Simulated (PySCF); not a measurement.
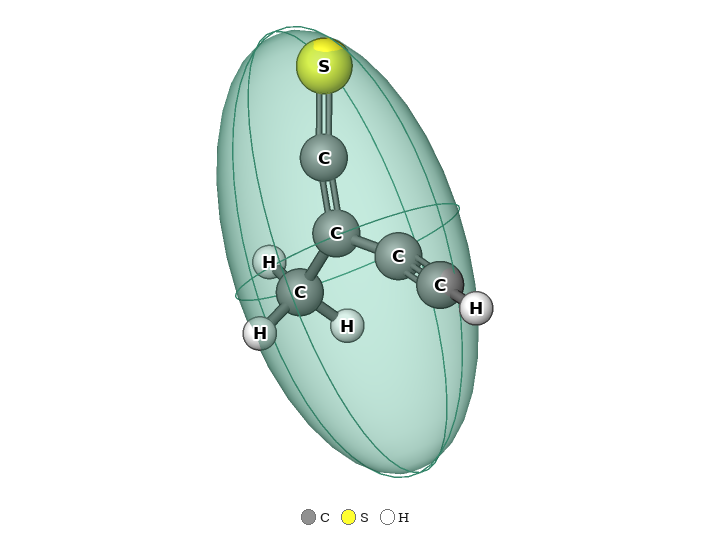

The ellipsoid shows the static dipole polarisability: its half-axes are proportional to the principal values. Geometry: a frame of a GFN2-xTB molecular-dynamics simulation, not a minimum. Method: PBE0/def2-SVPD (PySCF 2.14.0).

### Give the principal values, the mean and the anisotropy.

Principal values 53.1, 77.7, 130.7 bohr³; mean 87.2 bohr³ (12.92 Å³); anisotropy 68.7 bohr³, so the longest axis is 2.46 times the shortest.

Run time: the TDDFT PBE0/def2-SVPD run behind this (10 atoms in its input) took 15 s (wall time) on one thread of Intel Xeon Platinum 8375C, with a peak memory of 0.71 GiB. The host was shared, so the time is rough.
